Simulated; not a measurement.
## InAs (model cell, started as layered BN type), mode at q = (0, -0.5, 0) of 95.0i cm⁻¹, pattern of space group no. 58: energy from the parent against largest atomic shift, fitted and tested on a withheld row

System: InAs (model cell, started as layered BN type), mode at q = (0, -0.5, 0) of 95.0i cm⁻¹, pattern of space group no. 58, 4 In and 4 As in the cell. Cell as run: a = 4.599, b = 6.016, c = 7.966 Å, angles 90.0, 90.0, 90.0°, 8 atoms. From the study “InAs (model cell, started as layered BN type): a soft mode frozen in”.

Method: DFT r2SCAN, scalar-relativistic, plane waves, PAW; PAW set soft_1. Settings shared by all rows: cutoff 500 eV, Methfessel-Paxton occupations, smearing width 0.2 eV. Each path keeps the symmetry of its pattern, so a lower phase may lie along a pattern not tried. An optical mode within 15 cm⁻¹ of zero is at the mercy of small errors in the force constants, and even its sign is uncertain. A phonon run warned that its eigensolver left some bands unconverged in a pass. The starting cell was built on a prototype and not taken from a measurement, so the phase need not exist.

The table, with one value held back:

```
largest atomic shift (Å)  energy from the parent (meV/atom)
                       0                                0.0
                    0.04                               -2.4
                    0.08                               -8.5
                    0.14                                  ?
                    0.22                               -4.8
                    0.32                              135.5
```

Fit the rows given and predict the energy from the parent at largest atomic shift = 0.14 Å.

**Law.** Measured from the parent, where it is zero, the energy is expanded in even powers of the amplitude, as for a mode whose two signs are alike. In symbols, E = c2 u² + c4 u⁴ + c6 u⁶, with energy from the parent in meV/atom.

**Fit.** Least squares on 4 rows gives c2 = -1526.85, c4 = 30989.6 and c6 = -30826.9.

```
largest atomic shift (Å)  computed     fit  computed − fit
                    0.04      -2.4   -2.36           -0.04
                    0.08      -8.5   -8.51            0.01
                    0.22      -4.8   -4.80            0.00
                    0.32     135.5  135.50            0.00
```

The quadratic term is negative, so the parent is unstable along this mode; the fit's minimum lies at u = 0.16 Å, 19.3 meV/atom down.

**Prediction.** At largest atomic shift = 0.14 Å the law predicts -18.25 meV/atom. The computed value is -17.8 meV/atom, 0.45 above the prediction. The row lies between fitted rows, so this is an interpolation.

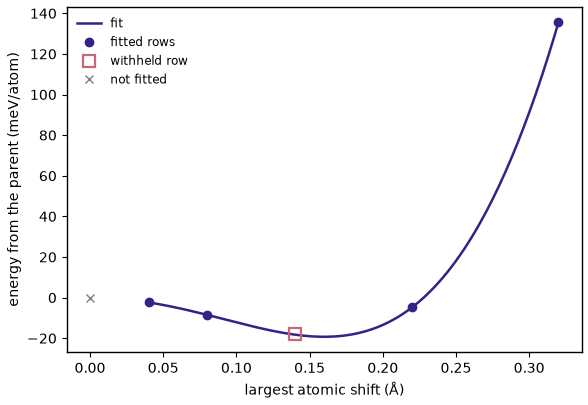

The rows, the fitted law and the withheld row.

Measured cost of this study's runs, whether or not they are used above (r2SCAN, InAs, cutoff 500 eV), all on 4 threads of Intel Xeon Platinum 8375C at 2.90GHz (Ice Lake), shared host:

| run | atoms | k-mesh | q-mesh | runs | wall time |
| --- | --- | --- | --- | --- | --- |
| SCF | 4 | 6×6×4 | – | 1 | 2.5 s |
| cell relaxation | 4 | 12×12×6 | – | 3 | 17 to 73 s each |
| DFPT phonons | 4 | 12×12×6 | – | 1 | 6.2 min |
| DFPT phonons | 4 | 12×12×6 | 2×2×1 | 1 | 14 min |
| SCF | 4 | 12×12×6 | – | 7 | 6 to 13 s each |
| cell relaxation | 4 | 9×9×6 | – | 1 | 25 s |
| DFPT phonons | 4 | 9×9×6 | – | 1 | 3.8 min |
| SCF | 8 | 8×6×6 | – | 6 | 22 to 31 s each |

[Logs are printed without paths, hosts, clocks, repeated set-up lines and the standing remarks that a program may print on its own settings, such as how far it seeks lower states.]

[Hosts, paths, dates, database ids (printed as entryN), source tags and the programs' standing remarks are cut or masked in the printed files.]
